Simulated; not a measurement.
# States layer by layer in Rh(331)

The density of states of Rh(331), projected onto the atoms of each layer (PBE, 22 × 10 k-points in the plane). Symbols along the top name the layers, the dashed line is the Fermi level. The brightest or darkest 1 % of values share one colour.

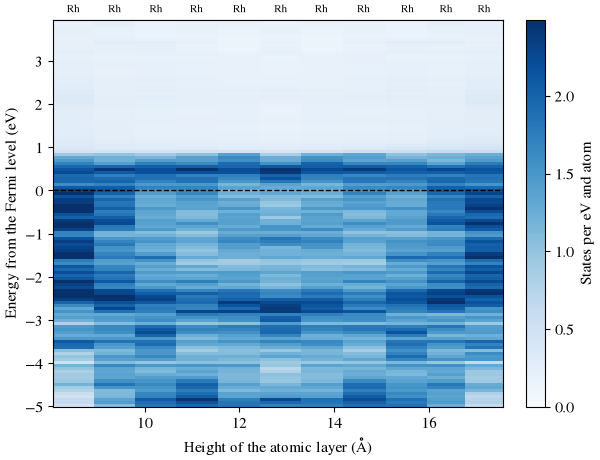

Within 1 eV of the Fermi level the lowest layer holds 1.98 states per eV and atom, the topmost 1.88 and the middle one 1.36. Near the lower face the layers keep the bulk's spacing, near the upper one they are relaxed.

Unless a measurement is named, the values are calculated.

Cost of the run (SCF and DOS, PBE, Rh, 11 atoms, k-mesh 22×10×1, cutoff 420 eV): 6 min of wall time on 4 threads of Arm Neoverse V1, shared host.
